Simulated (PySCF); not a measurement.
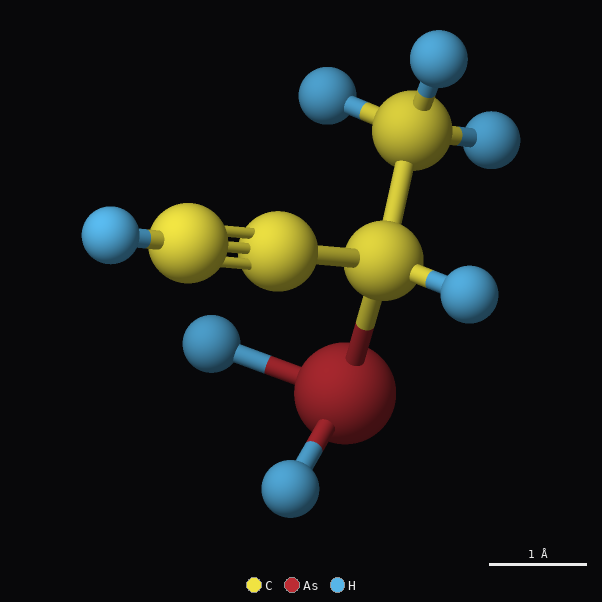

The computed structure is the end point of a GFN2-xTB optimisation. No frequency run is at hand to confirm it as a minimum.

Description:

The molecule is C4H7As. As SMILES it reads `C#C[C@H](C)[AsH2]`. It has no ring. Among its groups: alkyne. This geometry has C1 symmetry. Coordination: 2 C linear; 2 C tetrahedral; 1 As trigonal pyramidal.

The parts below concern this one geometry. Atoms keep their numbers from picture to picture.

### Geometry

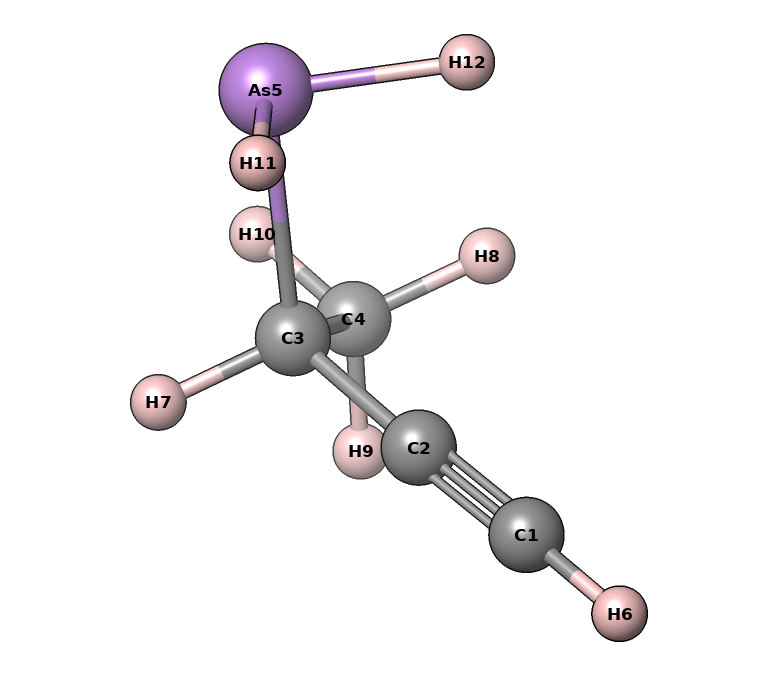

C4 lies behind C3. The molecule seen a little off the C3–C4 bond, C3 in front. Atoms fade into the background with distance from the viewer. No frequency run is at hand to confirm it as a minimum.

What is the torsion angle As5–C3–C4–H8? The sign is positive where the front bond must turn clockwise to cover the back bond.

63°, synclinal (gauche). The bonds about C3–C4 are staggered.

### NMR shielding

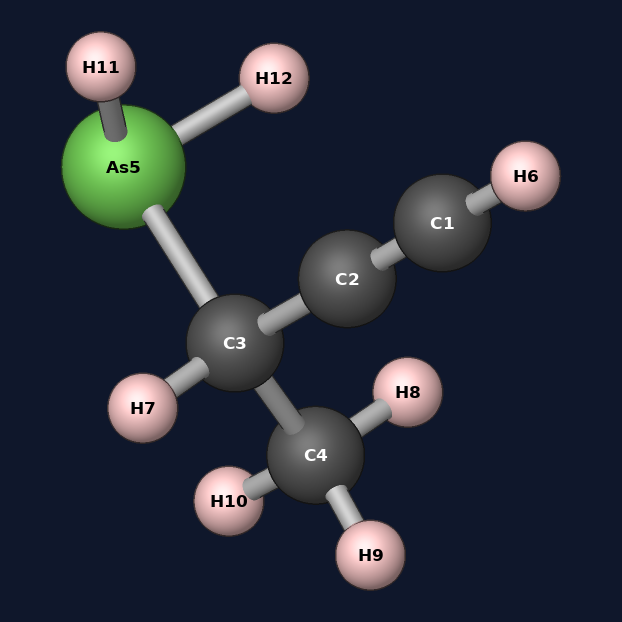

No frequency run is at hand to confirm it as a minimum. Properties computed with GIAO PBE0/pcSseg-1 NMR shielding, non-relativistic, gas phase (PySCF 2.14.0). Principal shieldings σ11 ≤ σ22 ≤ σ33, span Ω = σ33 − σ11, skew κ = 3(σiso − σ22)/Ω.

Which C atom has the most anisotropic shielding?

C2, with a span of 325 ppm.

Give the shielding tensors of the C atoms.

```tsv
atom	σ11	σ22	σ33	σiso	Ω	κ
C1	42.4	57.1	226.1	108.5	183.7	0.84
C2	−22.6	−4.3	302.7	91.9	325.3	0.89
C3	159.6	168.5	174.0	167.3	14.4	−0.24
C4	148.8	155.6	186.0	163.5	37.1	0.63
```

Shieldings and span in ppm.

### Quadrupole coupling

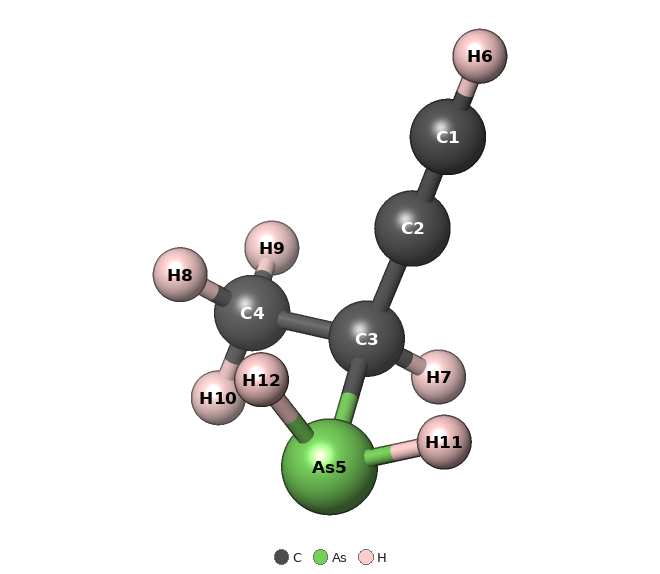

No frequency run is at hand to confirm it as a minimum. Electric field gradients from the ground-state density, B3LYP/pcJ-1 (pcSseg-1 on As) (PySCF 2.14.0), non-relativistic apart from any core potentials.

Give the largest field-gradient component, the quadrupole coupling constant and the asymmetry for 75As at As5 (Q = 314 mb), 2H at H6 (Q = 2.86 mb), 2H at H7 (Q = 2.86 mb).

| atom | V_zz (a.u.) | e²qQ/h (MHz) | η |
| --- | --- | --- | --- |
| As5 | −2.688 | −198.3 | 0.32 |
| H6 | 0.385 | 0.259 | 0.01 |
| H7 | 0.279 | 0.188 | 0.02 |

### Electronic properties

No frequency run is at hand to confirm it as a minimum. Level of theory: B3LYP/pcJ-1 (pcSseg-1 on As), gas phase (PySCF 2.14.0).

Give the dipole moment at this level.

0.45 D.

Estimate the HOMO energy (Kohn–Sham orbital).

−6.76 eV.

What is the LUMO energy (Kohn–Sham orbital)?

−0.17 eV.

### Bond orders

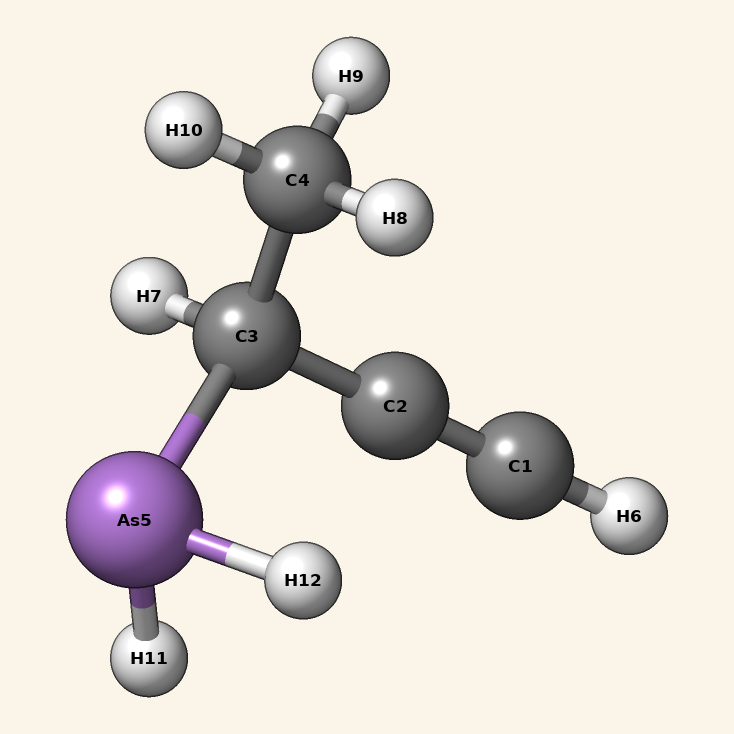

Every bond is drawn as one stick. No frequency run is at hand to confirm it as a minimum. Computed with PBE0/pcSseg-1 (PySCF 2.14.0).

List the Mayer bond orders of C1–C2, C1–H6, C2–C3, C3–C4, C3–As5, C3–H7, C4–H8, C4–H9, C4–H10, As5–H11, As5–H12.

```json
{"bond": "C1–C2", "Mayer order": "2.51", "length (Å)": "1.198"}
{"bond": "C1–H6", "Mayer order": "1.15", "length (Å)": "1.049"}
{"bond": "C2–C3", "Mayer order": "0.93", "length (Å)": "1.441"}
{"bond": "C3–C4", "Mayer order": "1.01", "length (Å)": "1.529"}
{"bond": "C3–As5", "Mayer order": "0.97", "length (Å)": "2.017"}
{"bond": "C3–H7", "Mayer order": "0.91", "length (Å)": "1.099"}
{"bond": "C4–H8", "Mayer order": "0.96", "length (Å)": "1.091"}
{"bond": "C4–H9", "Mayer order": "0.96", "length (Å)": "1.090"}
{"bond": "C4–H10", "Mayer order": "0.96", "length (Å)": "1.092"}
{"bond": "As5–H11", "Mayer order": "0.95", "length (Å)": "1.501"}
{"bond": "As5–H12", "Mayer order": "0.95", "length (Å)": "1.502"}
```

The geometry is semi-empirical. Around As such bond lengths and angles can be off by a tenth of an ångström or more and by several degrees, and values that hang on the shape move with them.

Of two timed runs behind this (inputs of 12 atoms), the shorter took 14 s of wall time and the longer 35 s, on one thread (processor not recorded). For example: PBE0/pcSseg-1 NMR shielding, 14 s.
